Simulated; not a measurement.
## Al$_{5}$Cu: single-point calculation

Al$_{5}$Cu (Cm, 6 atoms in the cell), computed with DFT, PBE, plane waves, PAW, no spin polarisation.

The structure was made by a generator, so it may or may not be a known phase.

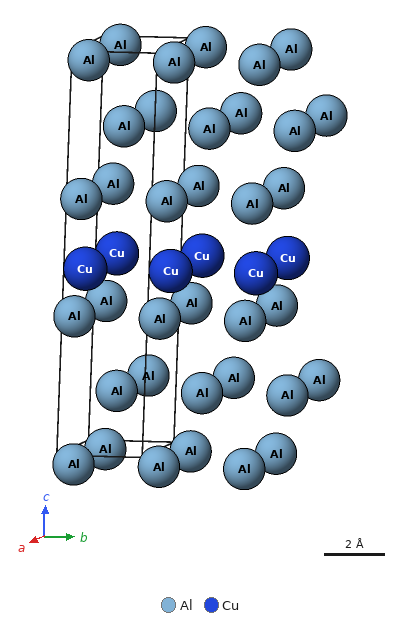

The structure as given in the input (spheres-only view of the reduced cell, repeated 2 × 3 × 1, seen slightly off an axis). An atom can appear more than once, as a periodic image.

Key numbers:

- outcome: converged
- space group (tolerance 0.01 Å): Cm (8)
- electrons treated: 34
- free energy: −9312.7447 eV
- Fermi energy: 8.501 eV
- gap on the k-point mesh: none (metallic)
- pressure: −4.24 GPa
- largest force (length of the vector): 0.049 eV/Å
- hardware: 4 threads of Arm Neoverse V2, 240 GiB of memory available, shared host
- wall time: 49 s (CPU time 3.3 min)
- peak memory: 1.7 GiB

Remarks:

Settings chosen away from the usual ones: kpoints.mp_grid.grid set to [24, 24, 6] (from [16, 16, 4]).

The input:
```yaml
crystal:
  lattice:
    - [2.5191074391, -1.4547440791, 0.0245399034]
    - [2.5191074391, 1.4547440791, 0.0245399034]
    - [-1.8828542555, 0.0, 13.5611332397]
  atoms:
    - { symbol: Al, position: [0.3018485153, 0.3018485153, 0.6486275528] }
    - { symbol: Al, position: [0.4142277908, 0.4142277908, 0.0016870073] }
    - { symbol: Al, position: [0.2003588499, 0.2003588499, 0.3503250566] }
    - { symbol: Al, position: [0.6903617139, 0.6903617139, 0.8224311884] }
    - { symbol: Al, position: [0.8076841549, 0.8076841549, 0.1776928413] }
    - { symbol: Cu, position: [0.5850599968, 0.5850599968, 0.4992363535] }
basis:
  ecutwfc: 420
kpoints:
  mp_grid: { grid: [24, 24, 6] }
hamiltonian:
  xc: pbe
scf:
  occupations: { method: gaussian, width: 0.1 }
output:
  forces: true
  eigenvalues: true
  stress: true
```

Launch command:
```bash
dft run input.yaml --threads 4 --pin off --max-ram 8192MiB --backend cpu --events-out ev --progress --plain --runs-dir out
```

Log:
```
Engine: dft, aarch64-unknown-linux-gnu
Pseudopotentials: kind: paw
Pseudopotential: Al, paw, valence charge 3, recommended cutoff 420 eV (normal), Al.paw
Pseudopotential: Cu, paw, valence charge 19, recommended cutoff 420 eV (normal), Cu.paw
Functional definition: PBE
  parameter kappa = 0.804
  parameter beta = 0.06672455060314922
  exchange = pbe_x(kappa = kappa, mu = beta*pi^2/3)
  correlation = pbe_c(beta = beta)
Crystal: 6 atoms, lattice volume = 99.528 Å³
Basis set: ecut = 420 eV, 1925 PW (Γ), exchange–correlation on 40×40×192 points (8 copies of the dense FFT grid, shifted against one another)
Bands: 23, of which v1, the nominal top of the filled ones, is band 17 counted from 1 (16 counted from 0)
Symmetry: 2 space group operations
Space group: Cm (ITA 8), of the structure as read, at distance tolerance 4.6e-5 Å
k-points: 914 of 3456 (time reversal used)
Non-local potential: Al, projectors of the file, l = 0: 2, l = 1: 2, l = 2: 1
Non-local potential: Cu, projectors of the file, l = 0: 3, l = 1: 2, l = 2: 3, l = 3: 1
PAW form: soft (Blöchl's): semilocal exchange-correlation on the pseudo side does not see the compensation charge
PAW one-centre angular grid: Al, 110 points (default); XC on 64 Gauss nodes
PAW one-centre angular grid: Cu, 590 points (default); XC on 64 Gauss nodes
Initial density: superposition of atomic densities (neutral atoms: chi_scale 0, normalization atom), corrected by the library's trained network
Initial wavefunctions: pseudopotential atomic-orbital guess
Functional: x = pbe(κ = 0.804, μ = 0.2195149727645171), c = pbe(β = 0.06672455060314922)
SCF iter   1: F=—  HF=-9312.745397 eV  |F-HF|=—  |Δ(HF+E_count)|=         —  Δρ=1.56e-3  dr2=1.15e-2  ethr=1.77e-3  ⟨swp⟩=6.9  Hψ=114781  notcnv=0  defer=23
preconditioner: auto → none  [metal: Δε(μ)=0.002 eV  Ē_g=6.880 eV  σ=0.100 eV  W_gap=0.01  n_scr=8 (ndim 8)  ℏωp=19.0 eV  f_vac=0.000  D(μ)=2.19/eV (n_scr^D=8)  sad-step TF]
SCF iter   2: F=—  HF=-9312.745327 eV  |F-HF|=—  |Δ(HF+E_count)|=   7.04e-5  Δρ=1.27e-3  dr2=1.15e-2  ethr=3.38e-5  ⟨swp⟩=1.1  Hψ=28412  notcnv=0  defer=24
SCF iter   3: F=—  HF=-9312.747202 eV  |F-HF|=—  |Δ(HF+E_count)|=   1.87e-3  Δρ=1.20e-3  dr2=4.79e-2  ethr=3.38e-5  ⟨swp⟩=1.9  Hψ=23002  notcnv=0  defer=24  recentre
SCF iter   4: F=—  HF=-9312.744709 eV  |F-HF|=—  |Δ(HF+E_count)|=   2.49e-3  Δρ=3.84e-4  dr2=8.46e-4  ethr=3.38e-5  ⟨swp⟩=1.7  Hψ=21817  notcnv=0  defer=24
SCF iter   5: F=—  HF=-9312.744672 eV  |F-HF|=—  |Δ(HF+E_count)|=   3.71e-5  Δρ=1.56e-4  dr2=8.86e-5  ethr=2.49e-6  ⟨swp⟩=1.6  Hψ=22096  notcnv=0  defer=24
SCF iter   6: F=—  HF=-9312.744664 eV  |F-HF|=—  |Δ(HF+E_count)|=   7.82e-6  Δρ=5.29e-5  dr2=4.65e-6  ethr=2.60e-7  ⟨swp⟩=1.9  Hψ=25660  notcnv=0  defer=24
SCF iter   7: F=—  HF=-9312.744666 eV  |F-HF|=—  |Δ(HF+E_count)|=   1.19e-6  Δρ=3.68e-5  dr2=7.56e-6  ethr=1.37e-8  ⟨swp⟩=2.2  Hψ=25344  notcnv=0  defer=24
SCF iter   8: F=—  HF=-9312.744665 eV  |F-HF|=—  |Δ(HF+E_count)|=   1.11e-7  Δρ=1.29e-5  dr2=2.11e-6  ethr=1.37e-8  ⟨swp⟩=2.2  Hψ=27670  notcnv=0  defer=24
SCF iter   9: F=—  HF=-9312.744665 eV  |F-HF|=—  |Δ(HF+E_count)|=   1.37e-7  Δρ=4.78e-6  dr2=1.94e-7  ethr=6.22e-9  ⟨swp⟩=1.0  Hψ=20020  notcnv=0  defer=24
SCF iter  10: F=-9312.744665 eV  HF=-9312.744665 eV  |F-HF|=1.02e-8  |Δ(HF+E_count)|=   1.56e-8  Δρ=1.35e-6  dr2=1.12e-8  ethr=2.94e-10  ⟨swp⟩=6.5  Hψ=75026  notcnv=0
SCF 1 converged in 10 iterations: F = -9312.744665 eV  dr2 = 1.12e-8
  greatest PAW one-centre occupation: 1.000 electrons in one spin orbital (limit 2), on the Cu atom at site 5 (counted from 0), in its partial waves of l = 0
```

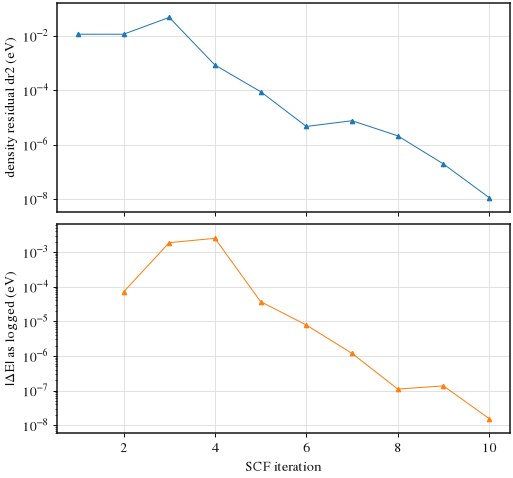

Convergence of the self-consistent field: density residual dr2 and size of the energy change against the SCF iteration. The residual comes down, with one marked jump up, by a factor of about 4, at step 3.

```
SCF converged after 10 iterations
Free energy (F): -9312.744665 eV
Harris-Foulkes:  -9312.744665 eV  (|F-HF|=1.02e-8)
Internal energy: -9312.733690 eV  (E = F + TS)
E sigma→0 (E₀):  -9312.739177 eV
Entropy (-TS):   -0.010976 eV (-1.829 meV/atom)
Fermi energy:    8.501388 eV
--- Per-component energies (eV) ---
  E_band       = -464.428907
  E_kinetic    = 409.154322
  E_local      = -11049.715933  (includes V_loc(G=0)·N_el)
  E_nonlocal   = 440.908880
  E_hartree    = 5231.618097
  E_xc         = -286.107544
  E_vxc        = -257.555851  (∫ρ·V_xc dr)
  E_paw        = -3999.453915  (= ΣΔE_a)
  E_vpaw       = -470.453533  (= ΣTr[D̂ρ^β])
  E_aug_tail   = 0.000258  (compensation charges beyond the density's cutoff)
  E_ewald      = -59.137855
  E_smearing   = -0.010976  (= −TS)
  E_closure    = 0.000000  (closes the sum)
  Σ components = -9312.744665   (vs F -9312.744665, Δ=0.00e0)
--- Forces (eV/Å), atoms counted from 1 ---
  atom   1  Al    -0.00037927     0.00000000    -0.04895443
  atom   2  Al     0.00158831     0.00000000     0.00901067
  atom   3  Al    -0.00097823     0.00000000     0.03761276
  atom   4  Al    -0.00071467     0.00000000     0.03667914
  atom   5  Al     0.00066014     0.00000000    -0.03550500
  atom   6  Cu    -0.00017629     0.00000000     0.00116260
  max |Σ_I F_I| component: 5.75e-6 eV/Å
--- Stress (GPa, compression-positive) ---
       -4.236066       0.000000       0.097752
        0.000000      -4.319953       0.000000
        0.097752       0.000000      -4.154348
  P = ⅓ Tr σ = -4.2368 GPa (-42.368 kbar)
--- Band table (eV; the first three rows and the last of 914) ---
  k-point 0: bands = ["-104.6817", "-62.1561", "-61.9892", "-61.9876", "-2.1836", "-1.5409", "-1.1700", "0.8901", "1.2564", "4.1334", "4.7652", "5.1900", "5.1904", "5.4201", "5.4225", "5.9304", "10.1954", "11.0208", "16.7060", "17.3881", "18.8693", "18.8694", "19.1347"]
  k-point 1: bands = ["-104.6817", "-62.1561", "-61.9892", "-61.9876", "-2.1631", "-1.6545", "-1.0160", "0.5543", "1.6323", "3.9008", "4.7226", "5.1900", "5.1904", "5.4201", "5.4225", "6.2346", "9.5884", "11.6710", "15.9000", "18.1781", "18.8543", "18.8556", "19.1255"]
  k-point 2: bands = ["-104.6817", "-62.1561", "-61.9892", "-61.9876", "-2.1043", "-1.8204", "-0.7353", "0.1381", "2.1712", "3.3916", "4.6930", "5.1900", "5.1904", "5.4201", "5.4225", "6.8419", "8.7760", "12.6260", "14.8559", "18.8295", "18.8329", "19.1185", "19.1227"]
  k-point 913: bands = ["-104.6805", "-62.1544", "-62.0038", "-61.9934", "3.1532", "3.4818", "3.6565", "3.9331", "4.0259", "4.4770", "4.7720", "4.8992", "5.2380", "5.9310", "5.9961", "6.1282", "7.0873", "7.3122", "8.3016", "9.5651", "10.6717", "11.2511", "12.0323"]
```
